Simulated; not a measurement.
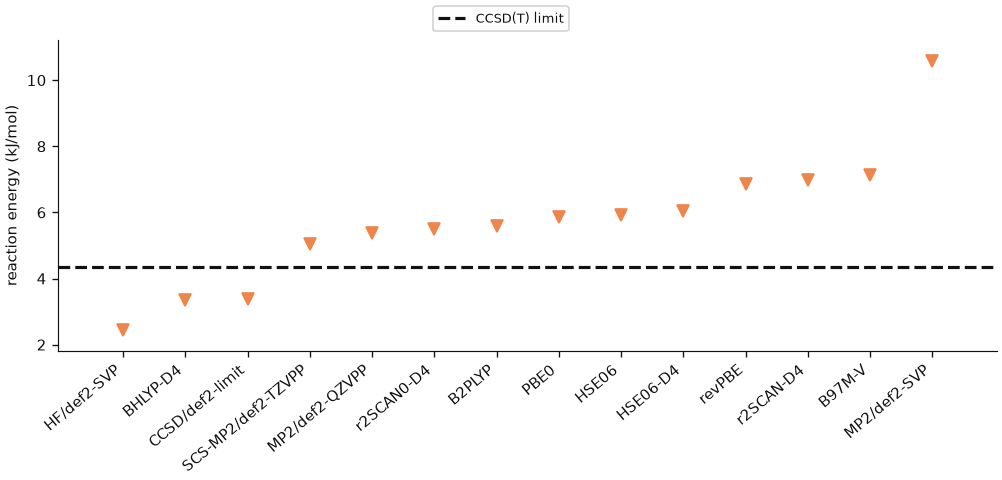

Electronic reaction energy of CH₆OSSi (CO[SiH2]S) + BH₃O (BO) → BSiH₅SO (BO[SiH2]S) + CH₄O (CO) (SMILES in brackets) at several levels (functionals in def2-TZVPP unless a basis is named), isolated molecules at PBE0-D4 triple-zeta geometries, minima by their frequencies, no zero-point or thermal terms. The line is frozen-core CCSD(T) at the basis limit (MP2 extrapolated from triple and quadruple zeta, plus CCSD(T) less MP2 in a smaller set). B2PLYP holds a correlation term that converges slowly with the basis, so part of the distance to the limit is basis error. No dispersion term is added to B2PLYP, PBE0, HSE06 and revPBE. The distance of HF/def2-SVP, SCS-MP2/def2-TZVPP, MP2/def2-QZVPP and MP2/def2-SVP to the limit includes basis error.

What do zero-point energy and temperature add?

Answer. Zero-point change −0.6 kJ/mol; at 298.15 K and 1 bar the CCSD(T) limit plus thermal terms gives an enthalpy of reaction of 3.8 and a free energy of 3.8 kJ/mol (harmonic PBE0-D4 modes, ideal gas).

What range do the values span, the line included?

Answer. From 2.5 kJ/mol (HF/def2-SVP) to 10.6 kJ/mol (MP2/def2-SVP).

Known limits of this run: one conformer of each flexible molecule.
